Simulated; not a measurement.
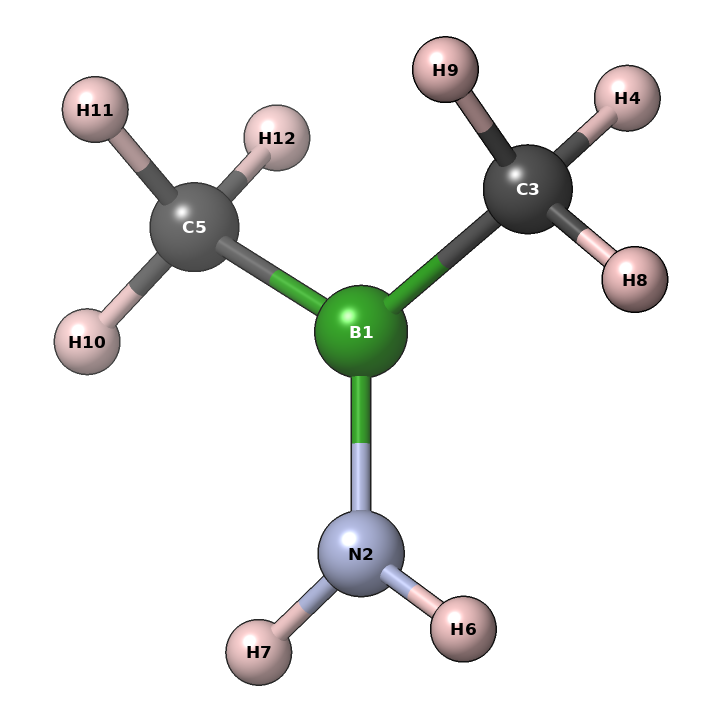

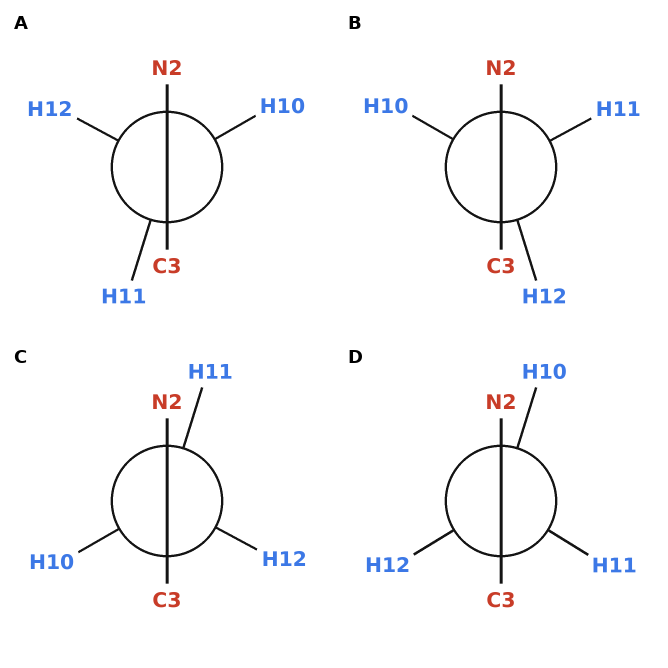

Distant atoms are faded towards the background colour. Bonds that would overlap in a projection are set slightly apart. Computed geometry: PBE0-D4/def2-TZVP optimisation.

Question: Which Newman projection shows the view along B1–C5, with B1 in front?

Answer: D. The torsion angle N2–B1–C5–H10 is 0°, synperiplanar (eclipsed).

Cost: the PBE0-D4/def2-TZVP run behind this (12 atoms in its input) took 96 s of wall time on 4 threads of Intel Xeon at 2.5 GHz. The host was shared with other jobs. The program was a development build.
